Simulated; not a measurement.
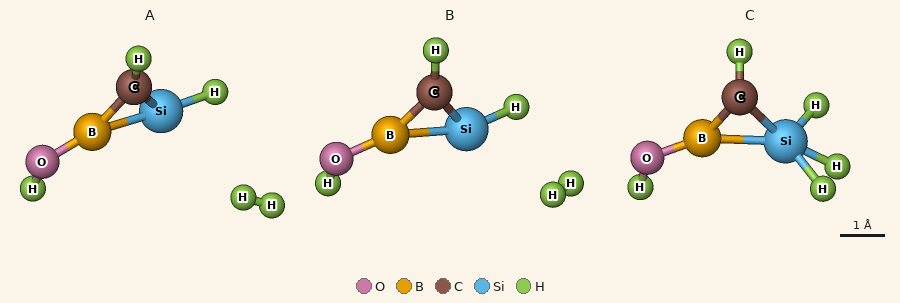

3 geometries from one relaxation of CH5BOSi, in shuffled order. A ball-and-stick model, seen at a tilt.



These are results of an electronic-structure code, RKS PBE-D4/def2-SVP, not measurements. Settings: force threshold 0.03 eV/Å; at most 250 steps.

> Order the frames from highest to lowest energy.

C, B, A. They are steps 0, 6, 24, at +364.7 kJ/mol, +16.9 kJ/mol relative to the last. The energy falls by 364.7 kJ/mol in 22 accepted moves (24 points after the start). Largest force component: 5.4 eV/Å at the start, 0.022 eV/Å at the end. The line search rejected the trial steps at points 18, 21 of the run, counted from 0. The forces were under the threshold at step 19 (counted from 0), but the run went on from there. The atom that moves furthest after the best rigid fit is an H atom (1.39 Å). Largest moves by element: H 1.39 Å, Si 1.15 Å, C 0.50 Å, B 0.28 Å, O 0.20 Å. Near-neighbour distances that change, for instance: H–Si 1.420 → 3.466 Å, H–Si 1.485 → 3.024 Å, H–H 1.211 → 0.771 Å, C–Si 1.918 → 1.762 Å. New bonds form, among them: H–H (1.21 → 0.77 Å). Bonds break, among them: H–Si (1.42 → 3.47 Å), H–Si (1.48 → 3.02 Å). Bond angles that change, for instance: B–Si–H 125.4° → 176.6°, Si–C–H 108.7° → 148.9°, B–C–H 114.9° → 138.2°.

Timing: the run behind this (9 atoms in its input) took 95 s on 2 threads of AMD EPYC 7571. Launch command: `dft run in.yaml --threads 2 --pin off --events-out ev --progress --plain --max-ram 4352MiB`. The host was shared, and the program was a development build.
